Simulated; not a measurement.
**CClLiO: density, localisation and related maps**

Input file:

```
crystal:
  periodic: [false, false, false]
  atoms:
    - {symbol: C, position_ang: [0.639676, -0.716930, -1.949045]}
    - {symbol: Cl, position_ang: [-1.519656, 1.460756, 1.956618]}
    - {symbol: Li, position_ang: [-1.012076, 0.037249, 0.627422]}
    - {symbol: O, position_ang: [0.004216, -0.568774, -1.021855]}
basis:
  gaussian:
    orbitals: def2-TZVPD
hamiltonian:
  xc: pbe0
output:
  forces: true
  orbitals: {seedname: orbitals}
```

Run with:

```sh
dft run input.yaml --threads 1 --pin off --max-ram 2610MiB --events-out events.jsonl --progress --plain --runs-dir runs
```

Geometry: PBE0-D3(BJ)/def2-SVP.

The calculation used isolated molecule in a Gaussian basis; Kohn-Sham density functional theory, functional PBE0.

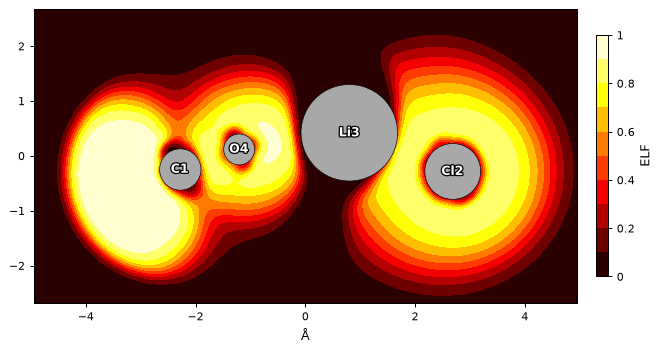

Figure 1. ELF on the molecular plane. Grey discs cover the atomic cores.

Q: Read the bonding off the picture.

A:
- Atoms in the plane: C, Cl, Li and O.
- C–O (1.13 Å): the ELF peaks at about 0.85 between the atoms: a multiple bond.
- Li–Cl (2.01 Å): the ELF peaks at about 0.85 in the valence shell of Cl, 0.9 Å from its nucleus, and falls to about 0.20 next to Li (an ionic contact with no shared pair).
- Li–O (2.03 Å): the ELF peaks at about 0.90 in the valence shell of O, 0.6 Å from its nucleus, and falls to about 0 next to Li (a largely ionic contact).
- The ELF also peaks beside C1, away from the bonds: lone-pair regions.

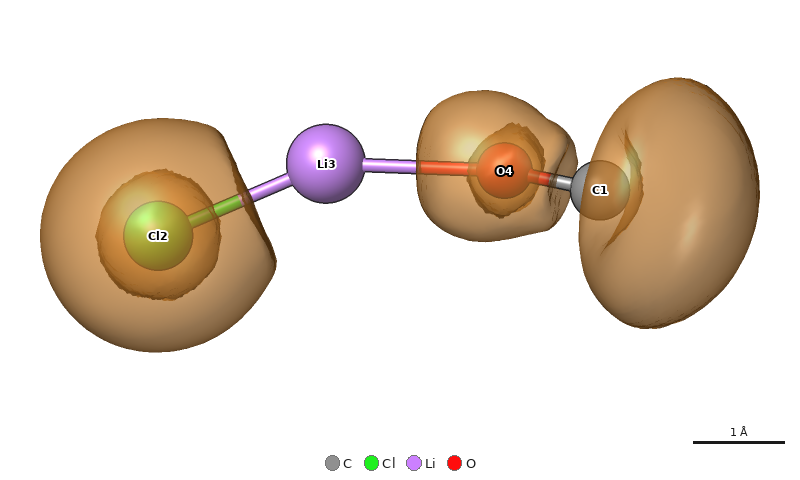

Figure 2. Isosurface of the ELF at 0.75 (orange), seen at an oblique angle. Core shells and regions of very low density are left out.

Q: What do the ELF domains correspond to?

A: The ELF exceeds this value in one region on O in which the atom's valence shell and bonds are merged, one lobe on C, pointing away from the bonds (lone pairs) and one region wrapped around Cl (its valence shell).

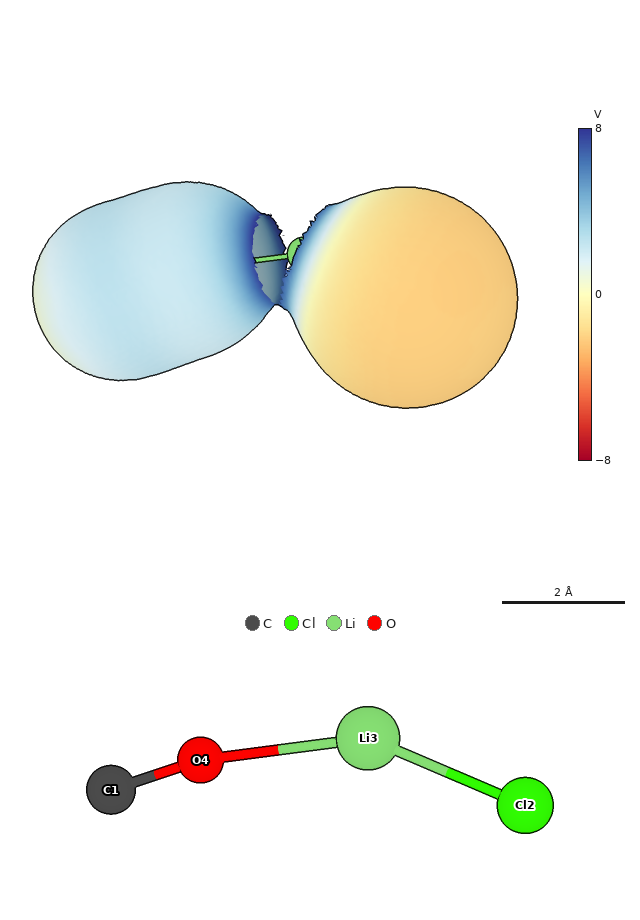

Figure 3. The molecular electrostatic potential painted on the density surface at 0.004 e/bohr³, seen at a tilt; red is negative and blue positive. The bare structure is drawn below in the same view.

Q: Describe the electrostatic potential map.

A: The most negative region (about −2.2 V) lies over Cl2, the most positive (about +7.2 V) over Li3.

Q: What dipole moment does the calculation give?

A: Its dipole moment is 7.71 D.

The run behind this (4 atoms in its input) took 12 s (wall time) on one thread of AMD EPYC (Zen 3). The host was shared, and the program was a development build.
